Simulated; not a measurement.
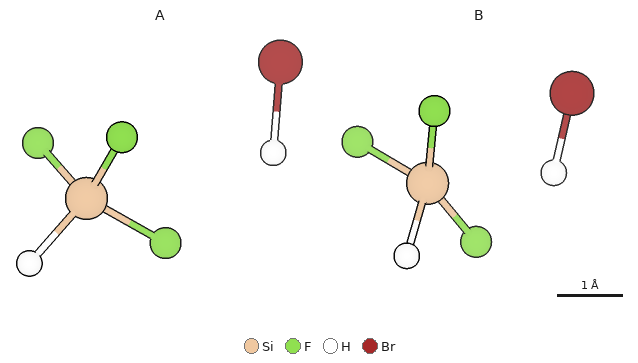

Two geometries of SiH₂BrF₃ (started from a transition state, displaced along its imaginary mode), drawn at one scale. One is the start of a relaxation, the other its converged end. A ball-and-stick model, seen from a free direction.

All numbers below come from RKS PBE0-D4/def2-TZVP. (force threshold 0.005 eV/Å; at most 200 steps)

Which one is relaxed?

Structure A is the relaxed one. The atom that moves furthest after the best rigid fit is the Br atom (1.04 Å). By element the largest moves are Br 1.04 Å, H 0.92 Å, F 0.57 Å, Si 0.48 Å. Near-neighbour distances that change, for instance: Br–Si 2.778 → 4.144 Å, Br–H 1.357 → 1.422 Å, F–Si 1.632 → 1.571 Å, F–Si 1.590 → 1.571 Å. Bond angles that change, for instance: F–Si–F 147.4° → 108.1°, F–Si–H 92.1° → 110.1°, F–Si–H 97.6° → 110.8°. Over 37 accepted moves (42 points after the start) the energy falls by 34.9 kcal/mol. The largest force component goes from 3.2 to 0.0021 eV/Å. The line search rejected the trial steps at points 10, 12, 31, 36, 40 of the run, counted from 0. The forces were under the threshold at step 23 (counted from 0), but the run went on from there.

Timing: the PBE0-D4/def2-TZVP run behind this (7 atoms in its input) took 65 s of wall time on 8 threads of Arm Neoverse V1. The command was `dft run in.yaml --threads 8 --pin off --events-out ev --progress --plain --max-ram 19148MiB`. The host was shared, and the program was a development build.
